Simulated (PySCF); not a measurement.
# Atomic calculation for Ge

Ge, configuration 1s2 2s2 2p6 3s2 3p6 3d10 4s2 4p1 4d1, multiplicity 3. Computed at this level: unrestricted CAM-B3LYP, aug-cc-pVQZ-PP with ECP10, scalar-relativistic core potential (PySCF).

**Input**
```python
from pyscf import gto, scf, dft, mp, cc
mol = gto.M(atom="Ge 0 0 0", charge=0, spin=2, symmetry="D2h",
            basis="aug-cc-pVQZ-PP",
            ecp="aug-cc-pVQZ-PP")
mf = dft.UKS(mol, xc="CAMB3LYP")
mf.irrep_nelec = {'Ag': (4, 4), 'B1g': (1, 1), 'B2g': (2, 1), 'B3g': (1, 1), 'B1u': (1, 1), 'B2u': (2, 1), 'B3u': (1, 1)}
mf.kernel()
```

The script is an equivalent of what the driver set up; the driver started from orbitals of its own, so the log can be shorter than this script's would be, and it computed the properties (radii, ⟨L²⟩, response) afterwards. It held the occupations shell by shell, which the script's counts by irreducible representation don't always enforce.

Hardware: 1 CPU thread, shared host.

**Output (extracts)**
```
damping factor = 0
level_shift factor = 0
DIIS = <class 'pyscf.scf.diis.CDIIS'>
diis_start_cycle = 1
diis_space = 10
diis_damp = 0
SCF conv_tol = 1e-09
SCF conv_tol_grad = None
number electrons alpha = 12  beta = 10
XC functionals = CAMB3LYP
    T. Yanai, D. P. Tew, and N. C. Handy.,  Chem. Phys. Lett. 393, 51 (2004)
cycle= 1 E= -294.272471934299  delta_E= -0.00778  |g|= 0.107  |ddm|= 1.39
cycle= 2 E= -294.272825650246  delta_E= -0.000354  |g|= 0.0955  |ddm|= 0.685
cycle= 3 E= -294.274202237843  delta_E= -0.00138  |g|= 0.00229  |ddm|= 0.314
cycle= 4 E= -294.274206880187  delta_E= -4.64e-06  |g|= 0.000307  |ddm|= 0.0122
cycle= 5 E= -294.274207220042  delta_E= -3.4e-07  |g|= 6.22e-05  |ddm|= 0.00332
cycle= 6 E= -294.274207237882  delta_E= -1.78e-08  |g|= 9e-06  |ddm|= 0.000789
cycle= 7 E= -294.274207238158  delta_E= -2.76e-10  |g|= 7.16e-07  |ddm|= 0.000102
converged SCF energy = -294.274207238158  <S^2> = 2.0024508  2S+1 = 3.0016334
```

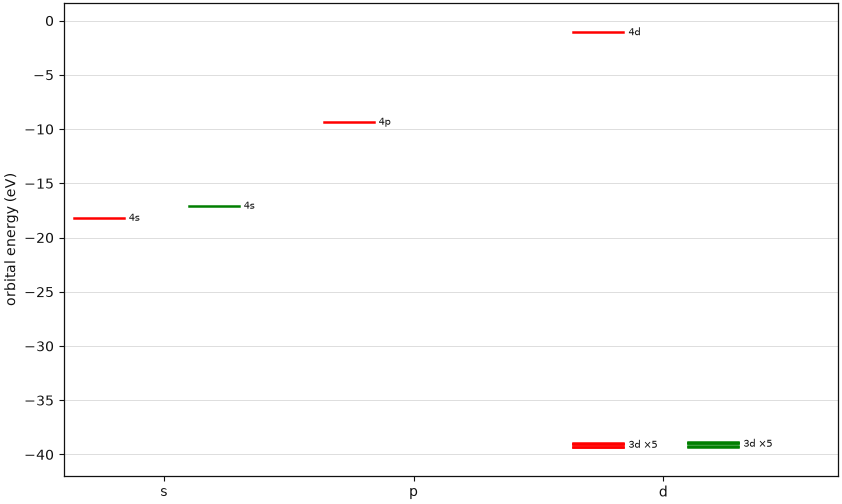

Figure 1. Orbital energies of the mean field, from the top down to −39.3 eV, by angular momentum, α spin at the left of each column and β at the right; ×n counts the orbitals under one label. Empty levels that the record names by l alone aren't drawn. The highest filled orbital is 4d α at −1.09 eV, the lowest empty one p α at −4.67 eV.

**Summary**

- outcome: converged
- total energy (valence electrons, under a core potential): −294.274207 hartree
- ⟨S²⟩: 2.002
- ⟨L²⟩: 8.01
- SCF iterations: 7
- CPU time: 5.2 s (integrals apart)

**Remarks**

The driver held the occupations shell by shell, and empty p levels lie below the filled 4d. This is not the ground configuration of the species. ⟨L²⟩ departs from that of the intended term, so the determinant mixes terms.
